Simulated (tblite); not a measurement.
**Geometry relaxation, with input and output: C7H12AlNS**

The run: geometry relaxation of C7H12AlNS, SMILES [NH3+][AlH2-][CH2]Sc1ccccc1. Method and program: GFN2-xTB geometry optimisation, gas phase (tblite 0.8.0).

It belongs to a series of runs on one base structure; here: H on S replaced by Ph.

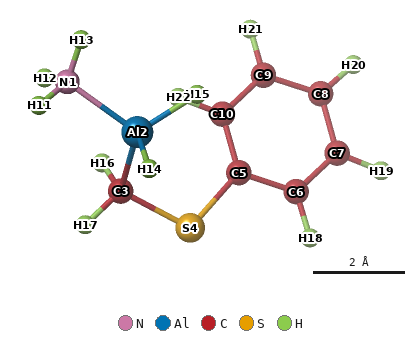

Figure 1. The starting structure (ball-and-stick view, seen at a tilt; atoms are numbered from 1 in the order of the input). Sticks mark near contacts. Bond lengths as drawn: Al–C 1.98 Å, Al–H 1.59 to 1.61 Å, Al–N 1.91 Å, C–C 1.37 to 1.39 Å, C–H 1.07 to 1.13 Å, C–S 1.79 Å and H–N 1.04 to 1.07 Å.

## Key numbers

| quantity | value |
| --- | --- |
| outcome | converged |
| total energy | −770.9370 eV |
| hardware | 1 CPU thread, shared host |
| wall time | 2.3 s |
| peak memory | 0.18 GiB |

## The input
```
{"job": {"kind": "relax", "xc": "GFN2-xTB", "basis": "xTB"}, "charge": 0, "multiplicity": 1}
N     -3.559800     0.431400     0.925300
Al    -2.193700    -0.714800     0.239800
C     -1.642300     0.039200    -1.506500
S     -0.125400    -0.768400    -2.012800
C      1.165200    -0.275400    -0.874200
C      2.421400    -0.828700    -1.066600
C      3.498400    -0.502700    -0.260300
C      3.322900     0.403000     0.773700
C      2.070000     0.950900     0.957800
C      0.991200     0.622200     0.143700
H     -4.462400     0.032600     0.514000
H     -3.452200     1.411100     0.593200
H     -3.545200     0.358000     1.977500
H     -2.752100    -2.205100    -0.000600
H     -0.964400    -0.858800     1.236200
H     -1.497900     1.145600    -1.308600
H     -2.448300    -0.082300    -2.280500
H      2.578500    -1.545000    -1.867400
H      4.444000    -0.978900    -0.460100
H      4.170600     0.635100     1.391300
H      1.930500     1.658800     1.756900
H      0.040600     1.091500     0.325600
```

The first line tells a small driver script what to run in tblite; the rest is the geometry in Å.

Launch command:
```bash
OMP_NUM_THREADS=1 python <driver script> task.json out
```

## Output
```
step      E/eV     max force
  0    -769.96318    3.040
  1    -770.26365    2.187
  2    -770.47092    1.042
  3    -770.55638    0.900
  4    -770.64206    0.649
  5    -770.67301    0.587
  6    -770.70310    0.334
  7    -770.71870    0.354
  8    -770.72972    0.284
  9    -770.73832    0.299
 10    -770.74801    0.321
 11    -770.75827    0.405
 12    -770.76927    0.428
 13    -770.77955    0.292
 14    -770.78789    0.233
 15    -770.79381    0.215
 16    -770.79947    0.272
 17    -770.80643    0.259
 18    -770.81423    0.281
 19    -770.82305    0.262
 20    -770.83297    0.277
 21    -770.84329    0.288
 22    -770.85242    0.258
 23    -770.85930    0.198
 24    -770.86423    0.154
 25    -770.86763    0.124
 26    -770.87008    0.119
 27    -770.87209    0.158
 28    -770.87375    0.115
 29    -770.87525    0.117
 30    -770.87696    0.148
 31    -770.87937    0.165
 32    -770.88141    0.135
 33    -770.88293    0.105
 34    -770.88422    0.119
 35    -770.88552    0.126
 36    -770.88715    0.135
 37    -770.88917    0.160
 38    -770.89140    0.143
 39    -770.89338    0.098
 40    -770.89475    0.084
 41    -770.89565    0.090
 42    -770.89647    0.088
 43    -770.89735    0.076
 44    -770.89817    0.069
 45    -770.89897    0.086
 46    -770.89999    0.113
 47    -770.90150    0.134
 48    -770.90352    0.123
 49    -770.90546    0.080
 50    -770.90671    0.075
 51    -770.90741    0.068
 52    -770.90796    0.049
 53    -770.90852    0.060
 54    -770.90912    0.068
 55    -770.90992    0.113
 56    -770.91106    0.135
 57    -770.91242    0.112
 58    -770.91354    0.064
 59    -770.91418    0.045
 60    -770.91453    0.060
 61    -770.91495    0.059
 62    -770.91546    0.044
 63    -770.91584    0.042
 64    -770.91610    0.033
 65    -770.91637    0.034
 66    -770.91670    0.046
 67    -770.91711    0.061
 68    -770.91762    0.059
 69    -770.91817    0.047
 70    -770.91862    0.034
 71    -770.91893    0.037
 72    -770.91917    0.038
 73    -770.91946    0.037
 74    -770.91994    0.046
 75    -770.92066    0.061
 76    -770.92145    0.059
 77    -770.92209    0.063
 78    -770.92255    0.065
 79    -770.92310    0.056
 80    -770.92382    0.053
 81    -770.92439    0.073
 82    -770.92506    0.071
 83    -770.92553    0.056
 84    -770.92602    0.046
 85    -770.92649    0.052
 86    -770.92703    0.058
 87    -770.92754    0.078
 88    -770.92810    0.070
 89    -770.92853    0.046
 90    -770.92908    0.060
 91    -770.92945    0.062
 92    -770.93007    0.047
 93    -770.93042    0.046
 94    -770.93073    0.041
 95    -770.93105    0.041
 96    -770.93173    0.044
 97    -770.93235    0.057
 98    -770.93306    0.067
 99    -770.93354    0.087
100    -770.93395    0.054
101    -770.93433    0.048
102    -770.93464    0.039
103    -770.93487    0.038
104    -770.93508    0.029
105    -770.93527    0.028
106    -770.93545    0.031
107    -770.93559    0.036
108    -770.93575    0.031
109    -770.93594    0.039
110    -770.93614    0.030
111    -770.93632    0.028
112    -770.93646    0.028
113    -770.93660    0.026
114    -770.93677    0.022
115    -770.93689    0.021
116    -770.93695    0.015
117    -770.93698    0.009
```

## Trajectory as extended XYZ (Å, eV, eV/Å), 5 of the 118 frames kept, from step=0 to step=117
```
22
Properties=species:S:1:pos:R:3:forces:R:3 step=0 energy=-769.96318
N    -3.5598    0.4314    0.9253   -1.4610   0.2590   0.3700
Al   -2.1937   -0.7148    0.2398    1.8350  -2.4140  -0.2180
C    -1.6423    0.0392   -1.5065   -1.4610   1.2830   0.8410
S    -0.1254   -0.7684   -2.0128    0.6760  -0.0490  -0.1520
C     1.1652   -0.2754   -0.8742   -0.6290  -0.4520  -0.6790
C     2.4214   -0.8287   -1.0666    0.5200  -0.4770  -0.3640
C     3.4984   -0.5027   -0.2603   -0.5170  -0.1010  -0.2610
C     3.3229    0.4030    0.7737    0.0650  -0.3270  -0.3360
C     2.0700    0.9509    0.9578   -0.1120   0.1470   0.0850
C     0.9912    0.6222    0.1437    0.4030   0.6010   0.6310
H    -4.4624    0.0326    0.5140    1.1850   0.6670   0.8430
H    -3.4522    1.4111    0.5932   -0.2620  -0.5630   0.5350
H    -3.5452    0.3580    1.9775   -0.3050   0.3010  -1.3010
H    -2.7521   -2.2051   -0.0006   -0.3380   0.5370   0.1660
H    -0.9644   -0.8588    1.2362   -0.5210   0.2690   0.2270
H    -1.4979    1.1456   -1.3086    0.2060  -0.4670  -1.0080
H    -2.4483   -0.0823   -2.2805    1.0960   0.1690   0.0670
H     2.5785   -1.5450   -1.8674   -0.1680   0.1140   0.0630
H     4.4440   -0.9789   -0.4601    0.1210   0.0660   0.0970
H     4.1706    0.6351    1.3913   -0.0280   0.2270   0.2520
H     1.9305    1.6588    1.7569   -0.1110   0.1250   0.1260
H     0.0406    1.0915    0.3256   -0.1960   0.0840   0.0180
22
Properties=species:S:1:pos:R:3:forces:R:3 step=29 energy=-770.87525
N    -3.5041    0.3407    0.9545   -0.0800   0.0460   0.0360
Al   -1.9401   -0.7997    0.2065    0.0340  -0.0100  -0.1080
C    -1.6118    0.3020   -1.4483    0.0450  -0.0340  -0.0740
S    -0.2605   -0.9271   -1.7665   -0.0780   0.0170  -0.0030
C     1.0915   -0.3268   -0.8053   -0.0250  -0.0250  -0.0220
C     2.3455   -0.8782   -1.0583   -0.0120  -0.0310   0.0020
C     3.4305   -0.5159   -0.2866    0.0100  -0.0100   0.0200
C     3.2818    0.4057    0.7369   -0.0160   0.0240   0.0130
C     2.0474    0.9928    0.9492   -0.0140   0.0330   0.0250
C     0.9553    0.6415    0.1781   -0.0060  -0.0030  -0.0120
H    -4.3600   -0.0242    0.5430    0.0320  -0.0230  -0.0040
H    -3.4396    1.3265    0.7099    0.0030   0.0110   0.0270
H    -3.5833    0.2680    1.9638    0.0040  -0.0370   0.0060
H    -2.7388   -2.0710   -0.2248    0.0080  -0.0110   0.0380
H    -1.0065   -0.8968    1.4409    0.0120  -0.0290   0.0060
H    -1.2451    1.2607   -1.8188    0.0440   0.1030   0.0350
H    -2.3651   -0.0305   -2.1810    0.0050  -0.0350  -0.0260
H     2.4570   -1.5940   -1.8583   -0.0440  -0.0490   0.0150
H     4.3960   -0.9588   -0.4770    0.0240  -0.0230  -0.0210
H     4.1210    0.6647    1.3638    0.0330   0.0360  -0.0170
H     1.9236    1.7271    1.7298    0.0190   0.0510   0.0460
H    -0.0051    1.1128    0.3462    0.0020  -0.0030   0.0180
22
Properties=species:S:1:pos:R:3:forces:R:3 step=58 energy=-770.91354
N    -3.4957    0.2931    0.9953    0.0030   0.0190   0.0190
Al   -1.9627   -0.7837    0.1220   -0.0390  -0.0040  -0.0090
C    -1.5732    0.3763   -1.4816    0.0010   0.0340  -0.0350
S    -0.2814   -0.9276   -1.7504    0.0150   0.0260   0.0350
C     1.0630   -0.3667   -0.7492    0.0090   0.0280  -0.0320
C     2.2980   -0.9807   -0.9442   -0.0090  -0.0050  -0.0400
C     3.4049   -0.5615   -0.2343   -0.0270  -0.0260   0.0050
C     3.2928    0.4742    0.6791    0.0190  -0.0260   0.0130
C     2.0656    1.0815    0.8769    0.0130  -0.0050   0.0240
C     0.9514    0.6698    0.1674    0.0300   0.0190  -0.0210
H    -4.3119   -0.0559    0.4988   -0.0130   0.0320   0.0220
H    -3.5154    1.3106    0.9811   -0.0020  -0.0430   0.0040
H    -3.5554   -0.0170    1.9599   -0.0240  -0.0120  -0.0210
H    -2.8388   -2.0086   -0.3152    0.0390   0.0140  -0.0020
H    -1.0146   -0.9691    1.3382    0.0190  -0.0130   0.0170
H    -1.1181    1.3339   -1.7577   -0.0190  -0.0610   0.0000
H    -2.2880    0.1321   -2.2825    0.0170  -0.0040   0.0020
H     2.3784   -1.7801   -1.6646   -0.0210  -0.0280  -0.0090
H     4.3589   -1.0424   -0.3953   -0.0130   0.0000  -0.0030
H     4.1601    0.7983    1.2330    0.0090   0.0430   0.0240
H     1.9731    1.8848    1.5926   -0.0150   0.0250   0.0100
H    -0.0013    1.1581    0.3284    0.0060  -0.0100  -0.0050
22
Properties=species:S:1:pos:R:3:forces:R:3 step=88 energy=-770.92810
N    -3.5417    0.1943    1.0303   -0.0040  -0.0140  -0.0080
Al   -1.9835   -0.7629    0.0822   -0.0020   0.0030   0.0020
C    -1.5949    0.4010   -1.5174    0.0150  -0.0300   0.0320
S    -0.2700   -0.8786   -1.7565   -0.0240  -0.0130  -0.0140
C     1.0739   -0.3249   -0.7526    0.0020   0.0360  -0.0320
C     2.2774   -1.0129   -0.8867   -0.0100  -0.0110  -0.0100
C     3.3918   -0.6156   -0.1758   -0.0300   0.0000   0.0250
C     3.3171    0.4742    0.6788   -0.0040   0.0130   0.0140
C     2.1204    1.1561    0.8160   -0.0030  -0.0170   0.0130
C     1.0010    0.7651    0.1021   -0.0170   0.0110   0.0130
H    -4.4014    0.1414    0.4911   -0.0200  -0.0180  -0.0450
H    -3.3889    1.1645    1.2897    0.0260   0.0530   0.0380
H    -3.6714   -0.3450    1.8806    0.0110  -0.0070  -0.0160
H    -2.7931   -2.0227   -0.3668    0.0140  -0.0090   0.0070
H    -1.0366   -0.8755    1.3120    0.0260  -0.0020   0.0170
H    -1.1657    1.3631   -1.8052    0.0200   0.0220   0.0020
H    -2.2908    0.1210   -2.3231   -0.0030  -0.0010   0.0080
H     2.3190   -1.8591   -1.5547    0.0190  -0.0280  -0.0220
H     4.3189   -1.1597   -0.2901   -0.0210   0.0320   0.0170
H     4.1845    0.7914    1.2380    0.0210  -0.0140  -0.0100
H     2.0529    2.0010    1.4881    0.0070  -0.0220  -0.0310
H     0.0706    1.3033    0.2176   -0.0240   0.0140   0.0000
22
Properties=species:S:1:pos:R:3:forces:R:3 step=117 energy=-770.93698
N    -3.5193    0.1701    1.0220    0.0020   0.0020  -0.0090
Al   -1.9137   -0.7419    0.1159    0.0020   0.0010   0.0040
C    -1.6020    0.4182   -1.5048   -0.0020  -0.0020  -0.0010
S    -0.2795   -0.8463   -1.8017    0.0040   0.0000   0.0000
C     1.0620   -0.3059   -0.7895    0.0020  -0.0050   0.0070
C     2.2503   -1.0266   -0.8830    0.0000  -0.0050  -0.0040
C     3.3528   -0.6469   -0.1447    0.0030   0.0050  -0.0050
C     3.2864    0.4575    0.6908    0.0000  -0.0060   0.0040
C     2.1050    1.1713    0.7853    0.0060   0.0060  -0.0020
C     0.9947    0.7980    0.0487   -0.0010   0.0020  -0.0010
H    -4.3211    0.2803    0.4060    0.0010  -0.0070  -0.0030
H    -3.3308    1.0626    1.4713    0.0030   0.0020   0.0030
H    -3.7649   -0.5020    1.7415   -0.0030   0.0000   0.0050
H    -2.6673   -2.0497   -0.2950   -0.0020   0.0000  -0.0010
H    -0.9658   -0.7888    1.3503    0.0020  -0.0050  -0.0030
H    -1.1959    1.3845   -1.8152   -0.0050  -0.0040   0.0000
H    -2.3350    0.1305   -2.2744   -0.0010   0.0010   0.0000
H     2.2933   -1.8844   -1.5373   -0.0060  -0.0020  -0.0060
H     4.2697   -1.2126   -0.2242   -0.0060   0.0000   0.0040
H     4.1498    0.7575    1.2655    0.0060  -0.0010   0.0020
H     2.0439    2.0306    1.4373   -0.0020   0.0060   0.0060
H     0.0769    1.3632    0.1329   -0.0010   0.0090   0.0000
```

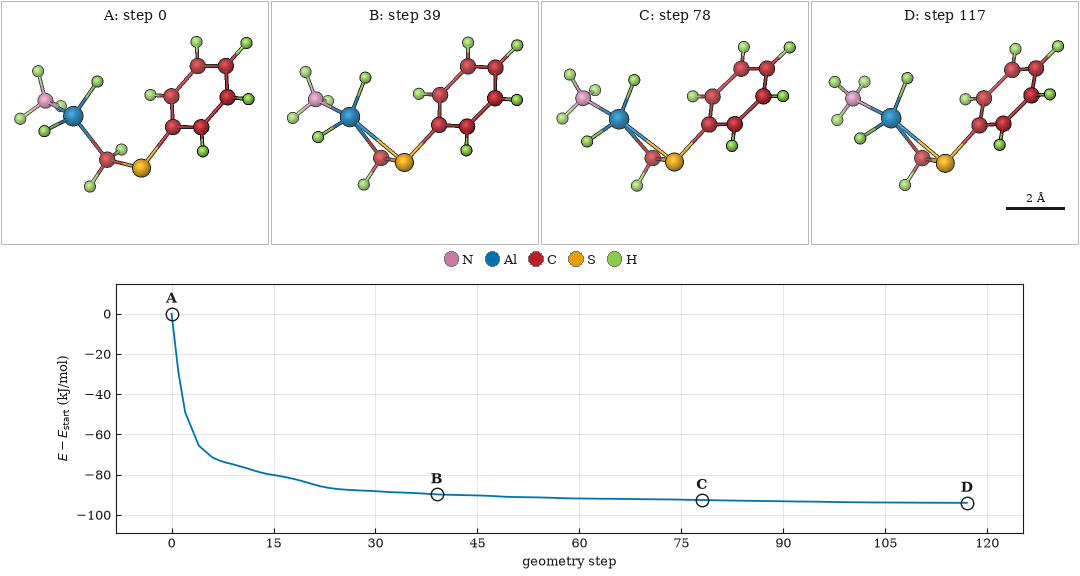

Figure 2. Frames of the relaxation (ball-and-stick view, seen at a tilt) above the curves, on which the letters mark them (steps are counted from 0).

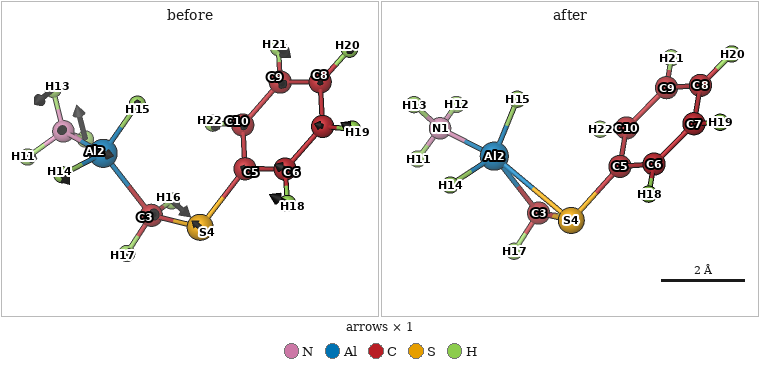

Figure 3. Before (left) and after (right) the relaxation, at one scale (ball-and-stick view, seen at a tilt). The black arrows give the displacements, at true length. Over 117 geometry steps the energy falls by 94.0 kJ/mol. Largest force component: 2.4 eV/Å at the start, 0.009 eV/Å at the end. H12 moves most after the best rigid fit: 0.95 Å. By element the largest moves are H 0.95 Å, C 0.38 Å, Al 0.31 Å, N 0.28 Å, S 0.27 Å. Distances before and after: Al2–S4 3.059 → 2.522 Å, N1–Al2 1.910 → 2.057 Å, C3–S4 1.792 → 1.854 Å, N1–H11 1.069 → 1.017 Å. Among the angles that change: Al2–C3–H16 104.7° → 142.5°, Al2–C3–S4 108.3° → 81.2°, N1–Al2–H14 111.2° → 96.3°. (Atoms are counted from 1 in the order of the input.)

Hardware: one thread of Arm Neoverse N1. The machine was shared with other jobs.
